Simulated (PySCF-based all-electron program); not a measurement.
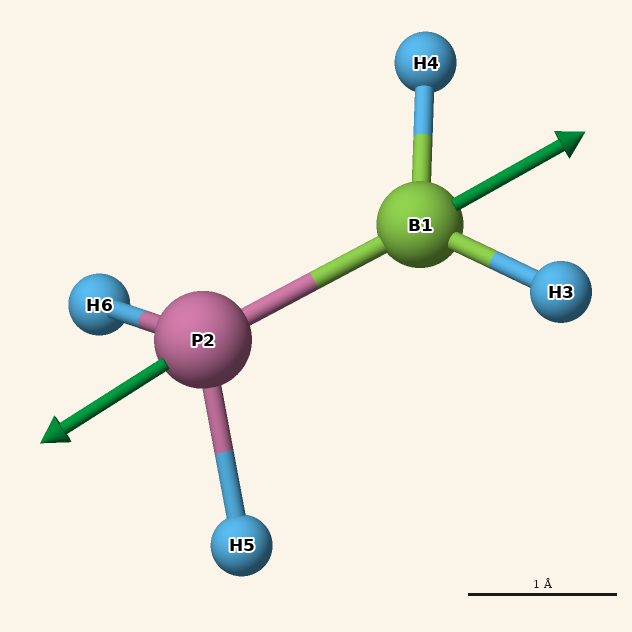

Arrows show the forces on the atoms, 0.2 Å of arrow for 1 eV/Å; forces under a tenth of the largest aren't drawn. Level of theory: HSE06, all-electron, scalar-relativistic (spin-free Dirac), large uncontracted Gaussian sets (PySCF-based all-electron program).

Which bond do the forces act along most?

B1–P2, now 1.668 Å: the forces push its atoms apart, so a first step downhill lengthens it.

List the force components in the frame of the picture (x right, y up, z towards the viewer), in eV/Å.

```csv
atom,Fx,Fy,Fz
B1,4.45,2.50,−0.19
P2,−4.26,−2.71,−0.28
H3,−0.06,0.18,−0.11
H4,0.13,−0.14,0.10
H5,−0.20,0.21,0.16
H6,−0.06,−0.03,0.33
```
